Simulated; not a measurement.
Geometry relaxation of CH$_{8}$AlGeNO (part 1 of 3)

- system: CH$_{8}$AlGeNO, SMILES C[O][Al]([NH2])[GeH3]
- method: RKS B3LYP-D4/def2-mTZVP

It belongs to a series of runs on one base structure; here: end point B relaxed. Figures and captions count atoms from 1; the log counts them from 0 in places.

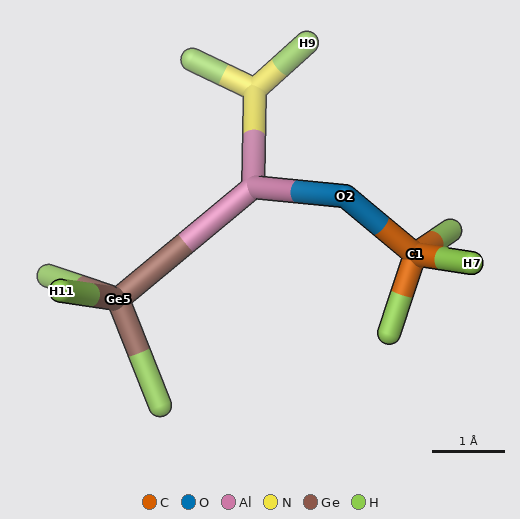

*The structure as given in the input (stick view, seen at a tilt; atoms are numbered from 1 in the order of the input). Sticks mark near contacts.*

## Input
```yaml
crystal:
  periodic: [false, false, false]
  atoms:
    - { symbol: C, position_ang: [-2.2404, -0.1073, -0.2321] }
    - { symbol: O, position_ang: [-1.5274, -0.4821, 0.8559] }
    - { symbol: Al, position_ang: [0.2356, -0.5216, 0.3696] }
    - { symbol: "N", position_ang: [1.0986, -2.1063, -0.3523] }
    - { symbol: Ge, position_ang: [1.6475, 1.4649, 0.6279] }
    - { symbol: H, position_ang: [-2.0121, 0.984, -0.5622] }
    - { symbol: H, position_ang: [-3.3295, -0.0395, 0.061] }
    - { symbol: H, position_ang: [-2.1573, -0.7585, -1.1002] }
    - { symbol: H, position_ang: [0.39105, -2.84162, -0.14513] }
    - { symbol: H, position_ang: [1.92899, -2.25723, 0.12161] }
    - { symbol: H, position_ang: [1.6666, 1.8854, 2.1604] }
    - { symbol: H, position_ang: [3.105, 1.1769, 0.1763] }
    - { symbol: H, position_ang: [0.9941, 2.6505, -0.2145] }
basis:
  gaussian: { orbitals: def2-mTZVP }
hamiltonian:
  xc: b3lyp
  dispersion: d4
relax:
  f_tol: 0.015
  max_steps: 40
output:
  orbitals: {}
```

Launched with:
```bash
dft run input.yaml --threads 2 --pin off --max-ram 3072MiB --backend cpu --events-out ev --progress --plain --runs-dir out
```

## Log
```
The last accepted step is kept in [file] (removed where the run ends without a failure and the disk answers)
Engine: dft, aarch64-unknown-linux-gnu
Functional definition: B3LYP
  parameter a0 = 0.2
  parameter ax = 0.72
  parameter ac = 0.81
  exchange = (1 - a0 - ax)*slater_x + ax*b88_x + a0*exact_x
  correlation = (1 - ac)*vwn_rpa_c + ac*lyp_c
1446 factors; integrals over basis functions are off by at most 6.2e-4 eV
mean field evaluation 1: about -67808.7808 eV, gradient 9.1e1 eV
mean field evaluation 2: about -67747.3804 eV, gradient 1.7e2 eV
mean field evaluation 4: about -67823.9949 eV, gradient 1.2e1 eV
mean field evaluation 8: about -67824.3121 eV, gradient 6.3e-1 eV
mean field evaluation 16: about -67824.3129 eV, gradient 4.3e-5 eV
mean field -67824.31292136 eV, -2492.4975268897 hartree, gradient 4.3e-5 eV, S^2 0.000000; 0 other end points of the search recorded, 0 dependent functions left out
the calculation of the forces begins
reference -67824.31325557 eV, -2492.4975391714 hartree; 37, 37 occupied and 107, 107 virtual orbitals, 1446 factors
relax step   1: F+E_penalty+E_count = -67824.70660465 eV  Δ(F+E_penalty+E_count) = +0.000e0 eV  max|allowed force component| = 4.556e0 eV/Å  Δτ_max = 0.0000 Å  (28 SCF iters, accepted)
these checks for a lower state are left out or cut short: starts, cluster_reference, orbital_swaps, neighbouring_geometries, increment
1446 factors; integrals over basis functions are off by at most 6.6e-4 eV
mean field -67824.98988622 eV, -2492.5224048892 hartree, gradient 1.1e-5 eV, S^2 0.000000; 0 other end points of the search recorded, 0 dependent functions left out
[... from here on the field's lines of each further geometry are left out, up to the last ...]
relax step   2: F+E_penalty+E_count = -67825.38197462 eV  Δ(F+E_penalty+E_count) = -6.754e-1 eV  max|allowed force component| = 1.918e0 eV/Å  Δτ_max = 0.1934 Å  (29 SCF iters, accepted)
relax step   3: F+E_penalty+E_count = -67825.55297365 eV  Δ(F+E_penalty+E_count) = -1.710e-1 eV  max|allowed force component| = 2.523e0 eV/Å  Δτ_max = 0.1988 Å  (28 SCF iters, accepted)
relax step   4: F+E_penalty+E_count = -67825.69868297 eV  Δ(F+E_penalty+E_count) = -1.457e-1 eV  max|allowed force component| = 1.264e0 eV/Å  Δτ_max = 0.0703 Å  (32 SCF iters, accepted)
relax step   5: F+E_penalty+E_count = -67825.76691675 eV  Δ(F+E_penalty+E_count) = -6.823e-2 eV  max|allowed force component| = 5.627e-1 eV/Å  Δτ_max = 0.1047 Å  (30 SCF iters, accepted)
relax step   6: F+E_penalty+E_count = -67825.83902617 eV  Δ(F+E_penalty+E_count) = -7.211e-2 eV  max|allowed force component| = 2.829e-1 eV/Å  Δτ_max = 0.2000 Å  (29 SCF iters, accepted)
relax step   7: F+E_penalty+E_count = -67825.87128975 eV  Δ(F+E_penalty+E_count) = -3.226e-2 eV  max|allowed force component| = 2.728e-1 eV/Å  Δτ_max = 0.2000 Å  (29 SCF iters, accepted)
relax step   8: F+E_penalty+E_count = -67825.87262509 eV  Δ(F+E_penalty+E_count) = -1.335e-3 eV  max|allowed force component| = 5.634e-1 eV/Å  Δτ_max = 0.1903 Å  (29 SCF iters, accepted)
relax step   9: F+E_penalty+E_count = -67825.89857973 eV  Δ(F+E_penalty+E_count) = -2.595e-2 eV  max|allowed force component| = 6.197e-1 eV/Å  Δτ_max = 0.0937 Å  (31 SCF iters, accepted)
relax step  10: F+E_penalty+E_count = -67825.92120226 eV  Δ(F+E_penalty+E_count) = -2.262e-2 eV  max|allowed force component| = 5.142e-2 eV/Å  Δτ_max = 0.1842 Å  (29 SCF iters, accepted)
relax step  11: F+E_penalty+E_count = -67825.92565751 eV  Δ(F+E_penalty+E_count) = -4.455e-3 eV  max|allowed force component| = 5.964e-2 eV/Å  Δτ_max = 0.0705 Å  (31 SCF iters, accepted)
relax step  12: F+E_penalty+E_count = -67825.92703533 eV  Δ(F+E_penalty+E_count) = -1.378e-3 eV  max|allowed force component| = 6.770e-2 eV/Å  Δτ_max = 0.0418 Å  (31 SCF iters, accepted)
relax step  13: F+E_penalty+E_count = -67825.92733621 eV  Δ(F+E_penalty+E_count) = -3.009e-4 eV  max|allowed force component| = 2.919e-2 eV/Å  Δτ_max = 0.0533 Å  (32 SCF iters, accepted)
relax step  14: F+E_penalty+E_count = -67825.92732993 eV  Δ(F+E_penalty+E_count) = +6.278e-6 eV  max|allowed force component| = 2.995e-2 eV/Å  Δτ_max = 0.0483 Å  (32 SCF iters, rejected (line search))
relax step  15: F+E_penalty+E_count = -67825.92793591 eV  Δ(F+E_penalty+E_count) = -5.997e-4 eV  max|allowed force component| = 9.204e-3 eV/Å  Δτ_max = 0.0242 Å  (24 SCF iters, accepted)
relax step  16: F+E_penalty+E_count = -67825.92814329 eV  Δ(F+E_penalty+E_count) = -2.074e-4 eV  max|allowed force component| = 1.289e-2 eV/Å  Δτ_max = 0.0342 Å  (24 SCF iters, accepted)
relax step  17: F+E_penalty+E_count = -67825.92826409 eV  Δ(F+E_penalty+E_count) = -1.208e-4 eV  max|allowed force component| = 2.503e-2 eV/Å  Δτ_max = 0.0272 Å  (24 SCF iters, accepted)
relax step  18: F+E_penalty+E_count = -67825.92845684 eV  Δ(F+E_penalty+E_count) = -1.927e-4 eV  max|allowed force component| = 3.751e-2 eV/Å  Δτ_max = 0.0495 Å  (32 SCF iters, accepted)
relax step  19: F+E_penalty+E_count = -67825.92863804 eV  Δ(F+E_penalty+E_count) = -1.812e-4 eV  max|allowed force component| = 4.524e-2 eV/Å  Δτ_max = 0.0249 Å  (23 SCF iters, accepted)
relax step  20: F+E_penalty+E_count = -67825.92893543 eV  Δ(F+E_penalty+E_count) = -2.974e-4 eV  max|allowed force component| = 4.958e-2 eV/Å  Δτ_max = 0.0642 Å  (31 SCF iters, accepted)
relax step  21: F+E_penalty+E_count = -67825.92911513 eV  Δ(F+E_penalty+E_count) = -1.797e-4 eV  max|allowed force component| = 6.471e-2 eV/Å  Δτ_max = 0.0332 Å  (24 SCF iters, accepted)
relax step  22: F+E_penalty+E_count = -67825.92942126 eV  Δ(F+E_penalty+E_count) = -3.061e-4 eV  max|allowed force component| = 4.515e-2 eV/Å  Δτ_max = 0.0275 Å  (24 SCF iters, accepted)
relax step  23: F+E_penalty+E_count = -67825.92964872 eV  Δ(F+E_penalty+E_count) = -2.275e-4 eV  max|allowed force component| = 4.356e-2 eV/Å  Δτ_max = 0.0883 Å  (31 SCF iters, accepted)
relax step  24: F+E_penalty+E_count = -67825.92994924 eV  Δ(F+E_penalty+E_count) = -3.005e-4 eV  max|allowed force component| = 2.641e-2 eV/Å  Δτ_max = 0.0199 Å  (23 SCF iters, accepted)
relax step  25: F+E_penalty+E_count = -67825.93003161 eV  Δ(F+E_penalty+E_count) = -8.237e-5 eV  max|allowed force component| = 1.731e-2 eV/Å  Δτ_max = 0.0125 Å  (23 SCF iters, accepted)
relax step  26: F+E_penalty+E_count = -67825.93019277 eV  Δ(F+E_penalty+E_count) = -1.612e-4 eV  max|allowed force component| = 1.616e-2 eV/Å  Δτ_max = 0.0481 Å  (32 SCF iters, accepted)
relax step  27: F+E_penalty+E_count = -67825.93029042 eV  Δ(F+E_penalty+E_count) = -9.765e-5 eV  max|allowed force component| = 2.050e-2 eV/Å  Δτ_max = 0.0582 Å  (32 SCF iters, accepted)
relax step  28: F+E_penalty+E_count = -67825.93033758 eV  Δ(F+E_penalty+E_count) = -4.715e-5 eV  max|allowed force component| = 1.792e-2 eV/Å  Δτ_max = 0.0180 Å  (23 SCF iters, accepted)
relax step  29: F+E_penalty+E_count = -67825.93038300 eV  Δ(F+E_penalty+E_count) = -4.542e-5 eV  max|allowed force component| = 8.960e-3 eV/Å  Δτ_max = 0.0139 Å  (23 SCF iters, accepted)
the calculation of the forces begins
reference -67825.53581537 eV, -2492.5424674153 hartree; 37, 37 occupied and 107, 107 virtual orbitals, 1446 factors
relax step  30: F+E_penalty+E_count = -67825.93041031 eV  Δ(F+E_penalty+E_count) = -2.731e-5 eV  max|allowed force component| = 9.519e-3 eV/Å  Δτ_max = 0.0263 Å  (23 SCF iters, accepted)
1446 factors; integrals over basis functions are off by at most 6.9e-4 eV
mean field evaluation 224: about -67825.5355 eV, gradient 1.7e-3 eV
```

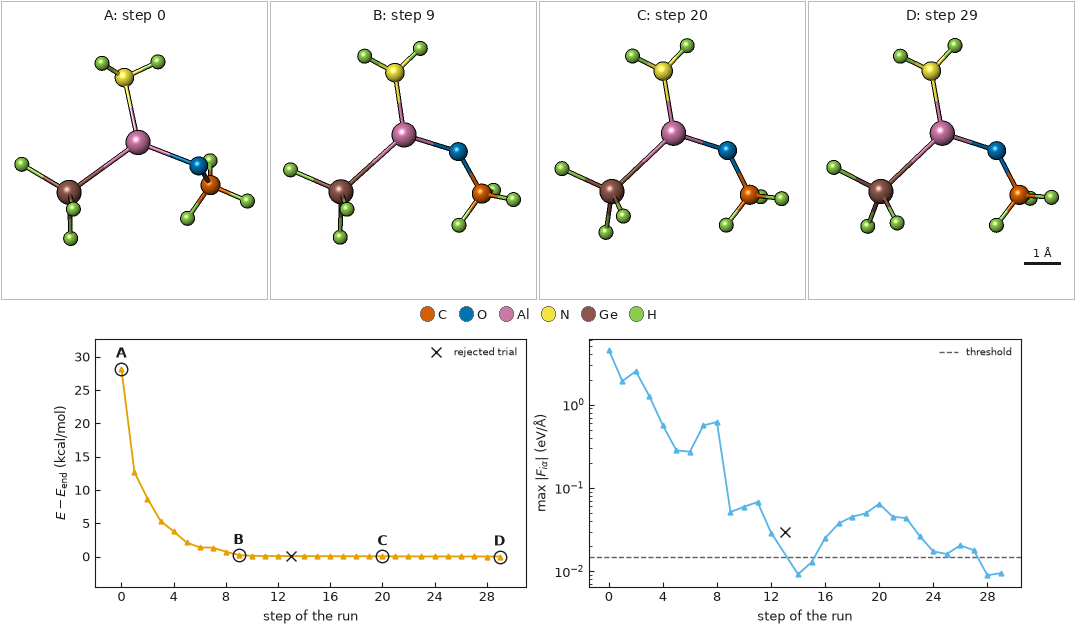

*Frames of the relaxation (ball-and-stick view, seen at a tilt) above the curves, on which the letters mark them (the first geometry is step 0 here and step 1 in the log).*

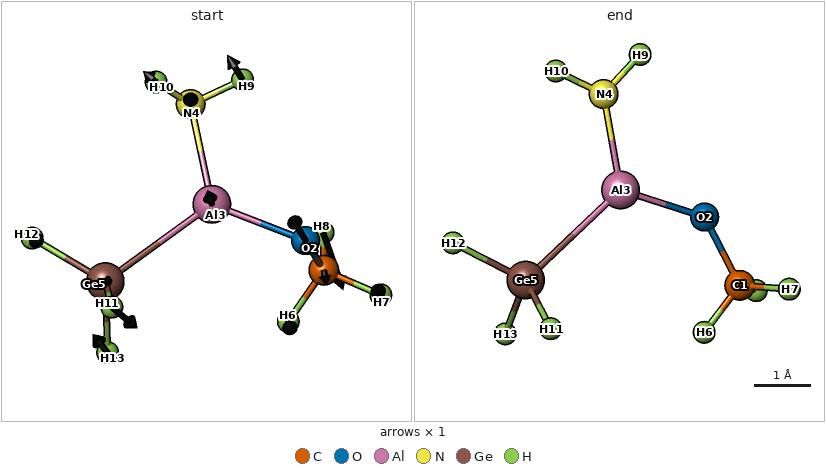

*Before (left) and after (right) the relaxation, at one scale (ball-and-stick view, seen at a tilt). The black arrows give the displacements, at true length.*

The largest move after the best rigid fit is that of H8, 1.13 Å. Largest moves by element: H 1.13 Å, O 1.07 Å, N 0.44 Å, Al 0.37 Å, C 0.28 Å, Ge 0.18 Å. Among the contacts that change: Al3–N4 1.943 → 1.769 Å, O2–Al3 1.829 → 1.696 Å, C1–H6 1.163 → 1.097 Å, C1–O2 1.354 → 1.409 Å. Among the angles that change: C1–O2–Al3 107.5° → 135.2°, Al3–N4–H9 101.5° → 124.9°, Al3–N4–H10 109.0° → 124.7°. Over 29 geometry steps the energy falls by 28.2 kcal/mol. The largest force component goes from 4.6 to 0.0095 eV/Å. The line search rejected the trial step at point 13 (counted from 0) and went back. (Atoms are counted from 1 in the order of the input.)

```
mean field -67825.53548159 eV, -2492.5424551494 hartree, gradient 1.7e-5 eV, S^2 0.000000; 1 other end points of the search recorded, 0 dependent functions left out
the calculation of the forces begins
reference -67825.53581537 eV, -2492.5424674153 hartree; 37, 37 occupied and 107, 107 virtual orbitals, 1446 factors
Total energy: -67825.93074408 eV, -2492.5569807779 hartree
Atom 0 at    -2.371585     0.119945    -0.192326 Å, force    -0.003840     0.001024    -0.000124 eV/Å
Atom 1 at    -1.322508    -0.819247    -0.140558 Å, force     0.001589    -0.000699     0.000428 eV/Å
Atom 2 at     0.352510    -0.740876     0.116345 Å, force     0.000646    -0.004930    -0.000957 eV/Å
Atom 3 at     1.245633    -2.268022     0.080544 Å, force     0.000133     0.009519     0.000870 eV/Å
Atom 4 at     1.502367     1.403788     0.523953 Å, force    -0.001577    -0.002239     0.003621 eV/Å
Atom 5 at    -2.023622     1.148643    -0.039037 Å, force     0.000382     0.000574    -0.000177 eV/Å
Atom 6 at    -3.114678    -0.102976     0.578712 Å, force     0.001074    -0.000423     0.000526 eV/Å
Atom 7 at    -2.869448     0.073833    -1.165115 Å, force     0.001516     0.000495    -0.000048 eV/Å
Atom 8 at     0.832091    -3.176885    -0.080343 Å, force     0.001087    -0.002506     0.000014 eV/Å
Atom 9 at     2.243104    -2.354208     0.217692 Å, force    -0.001081    -0.005275    -0.000649 eV/Å
Atom 10 at     0.993181     2.115451     1.798935 Å, force     0.002656     0.000662    -0.005005 eV/Å
Atom 11 at     3.029228     1.236531     0.699078 Å, force    -0.002711     0.000953     0.000462 eV/Å
Atom 12 at     1.304468     2.411574    -0.631598 Å, force     0.000125     0.002846     0.001039 eV/Å
Dipole moment:    -0.017932    -0.166593    -0.021325 e Å
```

## Trajectory as extended XYZ (Å, eV, eV/Å), 30 frames, from step=1 to step=30
```
13
Properties=species:S:1:pos:R:3:forces:R:3 step=1 energy=-67824.70660
C    -2.2404   -0.1073   -0.2321   -2.6743   2.7671  -1.0828
O    -1.5274   -0.4821    0.8559    3.5964  -0.9914   0.7621
Al    0.2356   -0.5216    0.3696   -0.2145  -1.4768   0.0841
N     1.0986   -2.1063   -0.3523   -4.5562   2.0651   0.1928
Ge    1.6475    1.4649    0.6279   -0.4143   0.5471   0.2580
H    -2.0121    0.9840   -0.5622   -0.1391  -1.3813   0.1324
H    -3.3295   -0.0395    0.0610    0.7730  -0.2538  -0.5247
H    -2.1573   -0.7585   -1.1002   -0.0311  -0.2092  -0.2935
H     0.3911   -2.8416   -0.1451    1.1371   0.0528  -0.3011
H     1.9290   -2.2572    0.1216    2.1336  -0.8146   1.0146
H     1.6666    1.8854    2.1604    0.0601  -0.0537  -0.6889
H     3.1050    1.1769    0.1763   -0.1753   0.1825   0.0195
H     0.9941    2.6505   -0.2145    0.5046  -0.4337   0.4275
13
Properties=species:S:1:pos:R:3:forces:R:3 step=2 energy=-67825.38197
C    -2.2565   -0.0816   -0.2469   -1.1983   1.1574  -0.6636
O    -1.4767   -0.5484    0.8115    1.9176  -0.2395  -0.1432
Al    0.2708   -0.5732    0.4416   -0.8115  -1.1269  -0.2336
N     0.9635   -2.1470   -0.2927   -0.1630   0.3665   1.6501
Ge    1.6026    1.4943    0.6546    0.1300   0.2240   0.0075
H    -1.9978    0.9664   -0.5699   -0.0818  -0.6459   0.2606
H    -3.3235   -0.0399    0.0484    0.4095  -0.0594  -0.0175
H    -2.2148   -0.7036   -1.1501    0.1022  -0.1399   0.0434
H     0.4210   -3.0073   -0.0499    0.6808   0.8614  -0.4124
H     1.9610   -2.3056   -0.0386   -0.9070  -0.0565  -0.5061
H     1.6864    1.9844    2.1218   -0.0149  -0.0815  -0.0374
H     3.0585    1.2809    0.1841    0.0340  -0.0480   0.0245
H     1.1060    2.7282   -0.1476   -0.0976  -0.2118   0.0276
```

Run time: the B3LYP-D4/def2-mTZVP relaxation behind this (13 atoms in its input) took 3.2 min (wall time) on 2 threads of Arm Neoverse V1, with a peak memory of 0.43 GiB. The host was shared with other jobs. The program was a development build.
